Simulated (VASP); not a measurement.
# Line-ups at interfaces of Si, part 2 of 3

How do the bands of Ge, 4 layers, Ge, 8 layers and Ge, 12 layers, strained to Si, line up with those of Si?

VASP 6.6.1, plane waves and PAW; the level of theory is named at each step.

So far. Step 3 (Bulk band edges, LDA): The run ends at a pressure of -0.03 GPa.

## Step 6: Bulk band edges, LDA

A bulk run places the partner's levels against the mean potential at its cores.

Level: LDA; plane waves and PAW (Ge_d).

INCAR

```
SYSTEM = Ge
PREC = Accurate
ENCUT = 420
EDIFF = 1E-06
NELM = 100
ISMEAR = 0
SIGMA = 0.02
LREAL = .FALSE.
ALGO = Normal
GGA = CA
NBANDS = 33
LASPH = .TRUE.
LWAVE = .FALSE.
LCHARG = .FALSE.
KPAR = 8
```

POSCAR

```
Ge
1.0
    3.8225565720      0.0000000000      0.0000000000
    0.0000000000      3.8225565720      0.0000000000
    0.0000000000      0.0000000000      5.7685387590
Ge
4
Direct
    0.0000000000      0.0000000000      0.0000000000
    0.5000000000      0.0000000000      0.2500000000
    0.5000000000      0.5000000000      0.5000000000
    0.0000000000      0.5000000000      0.7500000000
```

KPOINTS

```
Automatic mesh
0
Gamma
7 7 5
0 0 0
```

KPOINTS_OPT

```
Line mode
6
Line-mode
Reciprocal
  0.00000000   0.00000000  -0.35000000
  0.00000000   0.00000000  -0.05000000

  0.32500000   0.32500000   0.00000000
  0.49500000   0.49500000   0.00000000

  0.49500000   0.00000000   0.49500000
  0.00000000   0.49500000   0.49500000
```

The projector-augmented-wave data sets are Ge_d (LDA family, release 64).

Launch:

```sh
$ mpirun -np 8 vasp_std
```

What it wrote:

```text
[... set-up lines as in an earlier step ...]
 entering main loop
       N       E                     dE             d eps       ncg     rms          rms(c)
DAV:   1     0.456854742812E+03    0.45685E+03   -0.25842E+04  2212   0.421E+03
DAV:   2     0.553345693326E+02   -0.40152E+03   -0.39546E+03  1980   0.767E+02
DAV:   3    -0.175052906290E+02   -0.72840E+02   -0.72231E+02  2198   0.204E+02
DAV:   4    -0.209777292218E+02   -0.34724E+01   -0.34673E+01  2239   0.543E+01
[...]
DAV:  10    -0.206359946748E+02    0.67890E-05   -0.17083E-05  2413   0.533E-02    0.152E-02
DAV:  11    -0.206359928668E+02    0.18080E-05   -0.48728E-06  1723   0.251E-02    0.234E-03
DAV:  12    -0.206359928122E+02    0.54541E-07   -0.72312E-07  1142   0.110E-02
   1 F= -.20635993E+02 E0= -.20635867E+02  d E =-.251633E-03
 Start KPOINTS_OPT (optional k-point list driver)
k-point batch [1-18\18]
       N       E                     dE             ncg
DAV:   1    -0.478721076741E+04   -0.25635E+05     1300
DAV:   2    -0.119902096322E+05   -0.72030E+04     1212
DAV:   3    -0.133031348569E+05   -0.13129E+04     1354
DAV:   4    -0.133662935399E+05   -0.63159E+02     1256
[...]
DAV:   8    -0.133677947676E+05   -0.62565E-04     1382
DAV:   9    -0.133677947698E+05   -0.21851E-05     1020
DAV:  10    -0.133677947699E+05   -0.16475E-06      798
```

It took 21 s on 8 MPI ranks of Intel Xeon Platinum 8375C at 2.90GHz (Ice Lake), shared host; peak memory 1.5 GiB.

From OUTCAR (step 6):

```text
  Total        3.0683933      3.0683933     -0.0209784      0.0000000      0.0000000      0.0000000
  in kB       58.3240876     58.3240876     -0.3987570      0.0000000      0.0000000      0.0000000
  external PRESSURE =      38.7498061 kB  Pullay stress =       0.0000000 kB

 POSITION                                       TOTAL-FORCE (eV/Angst)
 -----------------------------------------------------------------------------------
      0.00000      0.00000      0.00000        -0.000000     -0.000000     -0.000000
      1.91128      0.00000      1.44213         0.000000      0.000000      0.000000
      1.91128      1.91128      2.88427        -0.000000      0.000000      0.000000
      0.00000      1.91128      4.32640         0.000000      0.000000     -0.000000
 -----------------------------------------------------------------------------------
    total drift:                                0.000000      0.000000      0.000000

  FREE ENERGIE OF THE ION-ELECTRON SYSTEM (eV)
  ---------------------------------------------------
  free  energy   TOTEN  =       -20.6359928122 eV

  energy  without entropy=      -20.6357411790  energy(sigma->0) =      -20.63586700

[... 1 part as in an earlier step ...]

[... 2 further parts left out ...]
[key lines of the parts left out:]
E-fermi :   5.6349
```

Numbers from this step:

* energy(sigma→0) of the program: -20.6359 eV
* stress, compression positive: xx, yy, zz 5.83, 5.83, -0.04 GPa

The run ends at a pressure of 3.87 GPa.

## Step 7: Bulk band edges, HSE06

At this level only the shift of the partner's edges against the mean potential of the cell is used.

Level: HSE06; plane waves and PAW (Ge_d).

INCAR

```
SYSTEM = Ge
PREC = Accurate
ENCUT = 420
EDIFF = 1E-06
NELM = 100
ISMEAR = 0
SIGMA = 0.02
LREAL = .FALSE.
ALGO = Normal
LHFCALC = .TRUE.
AEXX = 0.25
GGA = PE
HFSCREEN = 0.2
LASPH = .TRUE.
NBANDS = 33
PRECFOCK = Fast
LWAVE = .FALSE.
LCHARG = .FALSE.
KPAR = 4
```

POSCAR is that of step 6.

KPOINTS

```
Automatic mesh
0
Gamma
4 4 3
0 0 0
```

KPOINTS_OPT is that of step 6.

Launch:

```sh
$ mpirun -np 8 vasp_std
```

What it wrote:

```text
[banner, memory and clock lines left out]
running    8 mpi-ranks, on    1 nodes
[...]
[... a notice as in an earlier step ...]

 [... a notice as in an earlier step ...]

 LDA part: xc-table for (Slater+PW92), standard interpolation
|                                                                             |
|           W    W    AA    RRRRR   N    N  II  N    N   GGGG   !!!           |
|           W    W   A  A   R    R  NN   N  II  NN   N  G    G  !!!           |
|           W    W  A    A  R    R  N N  N  II  N N  N  G       !!!           |
|           W WW W  AAAAAA  RRRRR   N  N N  II  N  N N  G  GGG   !            |
|           WW  WW  A    A  R   R   N   NN  II  N   NN  G    G                |
|           W    W  A    A  R    R  N    N  II  N    N   GGGG   !!!           |
|                                                                             |
|     The number of bands has been changed from the values supplied in        |
|     The orbitals not found in the WAVECAR file will be initialized with     |
[...]
DAV:  11    -0.210962830829E+02    0.11250E-05   -0.38237E-07   486   0.928E-03    0.174E-02
DAV:  12    -0.210962821113E+02    0.97159E-06   -0.20693E-07   490   0.618E-03
   1 F= -.21096282E+02 E0= -.21096282E+02  d E =-.277839E-11
 Start KPOINTS_OPT (optional k-point list driver)
k-point batch [1-12\18]
       N       E                     dE             ncg
DAV:   1    -0.431373642084E+04   -0.16198E+05      892
DAV:   2    -0.100017504566E+05   -0.56880E+04      824
DAV:   3    -0.109413325421E+05   -0.93958E+03      852
DAV:   4    -0.110023983378E+05   -0.61066E+02      890
[...]
DAV:   8    -0.110045618707E+05   -0.61518E-04      972
DAV:   9    -0.110045618722E+05   -0.15012E-05      654
DAV:  10    -0.110045618724E+05   -0.13624E-06      472
k-point batch [13-18\18]
       N       E                     dE             ncg
DAV:   1     0.781390993316E+04   -0.10534E+05      464
DAV:   2     0.503500332848E+04   -0.27789E+04      408
DAV:   3     0.457447394404E+04   -0.46053E+03      424
DAV:   4     0.454369660116E+04   -0.30777E+02      450
DAV:   5     0.454257583781E+04   -0.11208E+01      464
DAV:   6     0.454255433792E+04   -0.21500E-01      504
DAV:   7     0.454255358372E+04   -0.75420E-03      560
DAV:   8     0.454255356797E+04   -0.15756E-04      486
DAV:   9     0.454255356781E+04   -0.15439E-06      302
```

Wall time 10 min (8 MPI ranks); peak memory 2.2 GiB; 70 min of CPU time.

OUTCAR, selected parts (step 7):

```text
 POSITION                                       TOTAL-FORCE (eV/Angst)
 -----------------------------------------------------------------------------------
      0.00000      0.00000      0.00000        -0.000000     -0.000000      0.000000
      1.91128      0.00000      1.44213         0.000000     -0.000000      0.000000
      1.91128      1.91128      2.88427        -0.000000      0.000000      0.000000
      0.00000      1.91128      4.32640         0.000000     -0.000000      0.000000
 -----------------------------------------------------------------------------------
    total drift:                               -0.000015     -0.000002      0.000013

  FREE ENERGIE OF THE ION-ELECTRON SYSTEM (eV)
  ---------------------------------------------------
  free  energy   TOTEN  =       -21.0962821113 eV

  energy  without entropy=      -21.0962821113  energy(sigma->0) =      -21.09628211

[... 1 part as in an earlier step ...]

[... 2 further parts left out ...]
[key lines of the parts left out:]
E-fermi :   5.7030
```

Numbers from this step:

* energy(sigma→0) of the program: -21.0963 eV

## Step 8: Relax the interface, LDA

Superlattice of 12 atoms of Si and 12 of Ge, 12 layers on the Si lattice. Atoms relax, and the height is moved while the normal stress exceeds 0.4 GPa, three times at most; a third move is not followed by a relaxation.

Level: LDA; plane waves and PAW (Si, Ge_d).

System, named by how it was started: Si/Ge, 12 layers (001). The cell holds 24 atoms: 12 Si and 12 Ge. Its edges and angles: a = 3.823 Å, b = 3.823 Å, c = 33.510 Å, α = 90.0°, β = 90.0°, γ = 90.0°. It derives from Si. Superlattice of 12 atoms of Si and 12 of Ge, 12 layers on the Si lattice. The structure's axis is c.

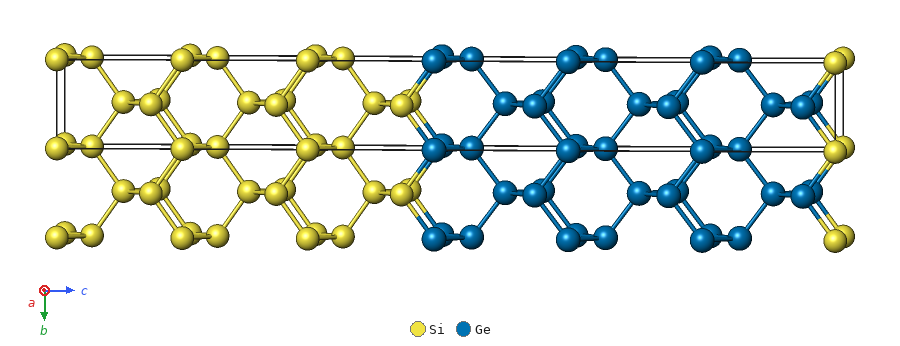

The cell at the end of this step (silicon yellow, germanium blue). 1×2×1 cells are drawn. Some periodic images of atoms are drawn too.

INCAR

```
SYSTEM = SiGe
PREC = Normal
ENCUT = 420
EDIFF = 1E-05
NELM = 120
ISMEAR = 0
SIGMA = 0.05
LREAL = Auto
ALGO = Fast
GGA = CA
NBANDS = 133
LASPH = .TRUE.
LORBIT = 11
LWAVE = .FALSE.
LCHARG = .FALSE.
KPAR = 4
NCORE = 2
IBRION = 2
NSW = 60
ISIF = 2
EDIFFG = -0.03
POTIM = 0.4
MAXMIX = 40
ISYM = 2
```

POSCAR

```
SiGe
1.0
    3.8225565720      0.0000000000      0.0000000000
    0.0000000000      3.8225565720      0.0000000000
    0.0000000000      0.0000000000     33.5100110950
Si Ge
12 12
Direct
    0.0000000000      0.0000000000      0.0000000000
    0.5000000000      0.0000000000      0.0402770530
    0.5000000000      0.5000000000      0.0805541060
    0.0000000000      0.5000000000      0.1208311600
    0.0000000000      0.0000000000      0.1611082130
    0.5000000000      0.0000000000      0.2013852660
    0.5000000000      0.5000000000      0.2416623190
    0.0000000000      0.5000000000      0.2819393730
    0.0000000000      0.0000000000      0.3222164260
    0.5000000000      0.0000000000      0.3624934790
    0.5000000000      0.5000000000      0.4027705320
    0.0000000000      0.5000000000      0.4430475860
    0.0000000000      0.0000000000      0.4848261450
    0.5000000000      0.0000000000      0.5278620810
    0.5000000000      0.5000000000      0.5708980170
    0.0000000000      0.5000000000      0.6139339530
    0.0000000000      0.0000000000      0.6569698890
    0.5000000000      0.0000000000      0.7000058250
    0.5000000000      0.5000000000      0.7430417610
    0.0000000000      0.5000000000      0.7860776970
    0.0000000000      0.0000000000      0.8291136330
    0.5000000000      0.0000000000      0.8721495680
    0.5000000000      0.5000000000      0.9151855040
    0.0000000000      0.5000000000      0.9582214400
```

KPOINTS

```
Automatic mesh
0
Gamma
6 6 1
0 0 0
```

The projector-augmented-wave data sets are Si and Ge_d (LDA family, release 64).

Launch:

```sh
$ mpirun -np 8 vasp_std
```

What it wrote:

```text
[banner, memory and clock lines left out]
running    8 mpi-ranks, on    1 nodes
[...]
LDA part: xc-table for (Slater(with rela. corr.)+CA(PZ))
 , standard interpolation
 POSCAR, INCAR and KPOINTS ok, starting setup
[...]
entering main loop
       N       E                     dE             d eps       ncg     rms          rms(c)
DAV:   1     0.288866671877E+04    0.28887E+04   -0.76787E+04  5393   0.317E+03
DAV:   2     0.487926164741E+03   -0.24007E+04   -0.23011E+04  4256   0.958E+02
DAV:   3    -0.725472143553E+02   -0.56047E+03   -0.52837E+03  4629   0.239E+02
DAV:   4    -0.133510653512E+03   -0.60963E+02   -0.59517E+02  4990   0.877E+01
[...]
RMM:  15    -0.133325450872E+03   -0.56389E-05   -0.28477E-04  5085   0.529E-02    0.248E-01
RMM:  16    -0.133325331793E+03    0.11908E-03   -0.56341E-05  3755   0.243E-02    0.154E-01
RMM:  17    -0.133325338382E+03   -0.65882E-05   -0.13314E-05  2783   0.868E-03
   1 F= -.13332534E+03 E0= -.13332407E+03  d E =-.133325E+03
[... from here on, the cycles between the ionic steps are left out ...]
   2 F= -.13332648E+03 E0= -.13332520E+03  d E =-.114058E-02
   3 F= -.13332659E+03 E0= -.13332532E+03  d E =-.124990E-02
   4 F= -.13332681E+03 E0= -.13332554E+03  d E =-.222841E-03
 trial-energy change:   -0.000223  1 .order   -0.000210   -0.000267   -0.000153
 step:   2.5315(harm=  2.5315)  dis= 0.00399  next Energy=  -133.326902 (dE=-0.313E-03)
 reached required accuracy - stopping structural energy minimisation
```

Wall time 3.1 min (8 MPI ranks); peak memory 2.7 GiB.

OUTCAR, selected parts (step 8):

```text
  Total        9.2258621      9.2862678     -1.1977481      0.0000000      0.0000000      0.0000000
  in kB       30.1880546     30.3857087     -3.9191661      0.0000000      0.0000000      0.0000000
  external PRESSURE =      18.8848657 kB  Pullay stress =       0.0000000 kB

 POSITION                                       TOTAL-FORCE (eV/Angst)
 -----------------------------------------------------------------------------------
      0.00000      0.00000      0.00134         0.000000      0.000000      0.011933
      1.91128      0.00000      1.34593         0.000000      0.000000      0.009152
      1.91128      1.91128      2.69849         0.000000      0.000000     -0.007305
      0.00000      1.91128      4.04903         0.000000      0.000000     -0.006408
      0.00000      0.00000      5.39936         0.000000      0.000000     -0.002261
      1.91128      0.00000      6.74776         0.000000      0.000000      0.002344
      1.91128      1.91128      8.09877         0.000000      0.000000     -0.002344
      0.00000      1.91128      9.44717         0.000000      0.000000      0.002261
      0.00000      0.00000     10.79750         0.000000      0.000000      0.006408
      1.91128      0.00000     12.14804         0.000000      0.000000      0.007305
      1.91128      1.91128     13.50060         0.000000      0.000000     -0.009152
      0.00000      1.91128     14.84519         0.000000      0.000000     -0.011933
      0.00000      0.00000     16.23828         0.000000      0.000000     -0.013128
      1.91128      0.00000     17.68846         0.000000      0.000000     -0.025157
[...]
-----------------------------------------------------------------------------------
    total drift:                                0.000000      0.000000     -0.000390

  FREE ENERGIE OF THE ION-ELECTRON SYSTEM (eV)
  ---------------------------------------------------
  free  energy   TOTEN  =      -133.3268111220 eV

  energy  without entropy=     -133.3242723956  energy(sigma->0) =     -133.32554176

[... 1 part as in an earlier step ...]

[... 3 further parts left out ...]
[key lines of the parts left out:]
E-fermi :   5.9220
```

Numbers from this step:

- energy(sigma→0) of the program: -133.3255 eV
- stress, compression positive: xx, yy, zz 3.02, 3.04, -0.39 GPa
- ionic steps: 4

(Continued in part 3 of 3.)

[Lines on the potential files, build, host, timing and source positions are cut from VASP's logs without a mark.]

[Logs are printed without paths, hosts, clocks, repeated set-up lines and the standing remarks that a program may print on its own settings, such as how far it seeks lower states.]

[Hosts, paths, dates, database ids (printed as entryN), source tags and the programs' standing remarks are cut or masked in the printed files.]

[In band tables of VASP the shares of atoms and orbitals are scaled to a sum of 1 inside the atoms' spheres.]
